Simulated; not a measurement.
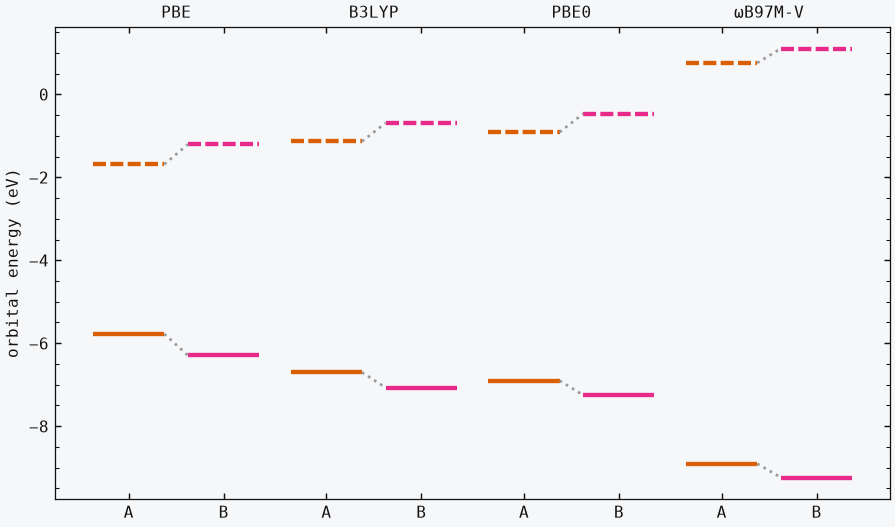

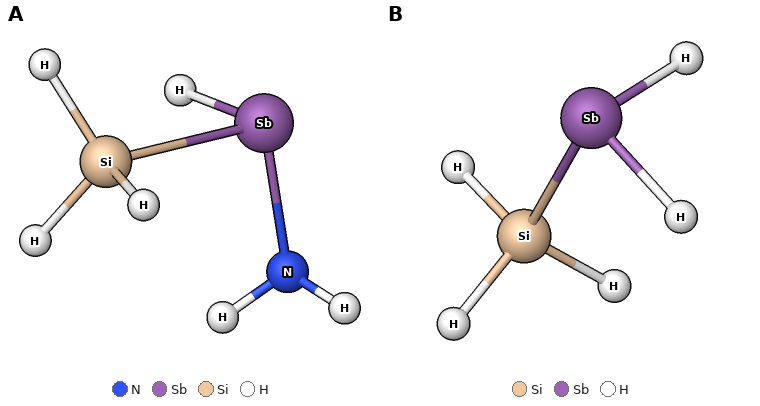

One change: A, SiSbNH₆ (SMILES [NH2][SbH][SiH3]), becomes B, SiSbH₅ (SMILES [SiH3][SbH2]). NH₂ on Sb is replaced by H. HOMO (solid) and LUMO (dashed) computed in def2-TZVPP at PBE0-D4/def2-TZVP geometries, both minima by their frequencies, gas phase. Empty levels above zero depend strongly on the basis.

### What does the change do to HOMO and LUMO?

PBE: the HOMO falls by 0.52 eV, the LUMO rises by 0.48 eV, and the separation goes from 4.09 to 5.09 eV. B3LYP: the HOMO falls by 0.37 eV, the LUMO rises by 0.44 eV, and the separation goes from 5.57 to 6.38 eV. PBE0: the HOMO falls by 0.35 eV, the LUMO rises by 0.44 eV, and the separation goes from 5.99 to 6.78 eV. ωB97M-V: the HOMO falls by 0.33 eV, the LUMO rises by 0.35 eV, and the separation goes from 9.66 to 10.34 eV.

### Do the functionals agree on the effect?

They agree on the direction for both levels; the HOMO shift lies between −0.52 and −0.33 eV and the LUMO shift between 0.35 and 0.48 eV, while the separations themselves differ by up to 5.6 eV between functionals.

Caveats: core potentials past krypton; spin-orbit coupling is left out, and with Sb it can shift these values.
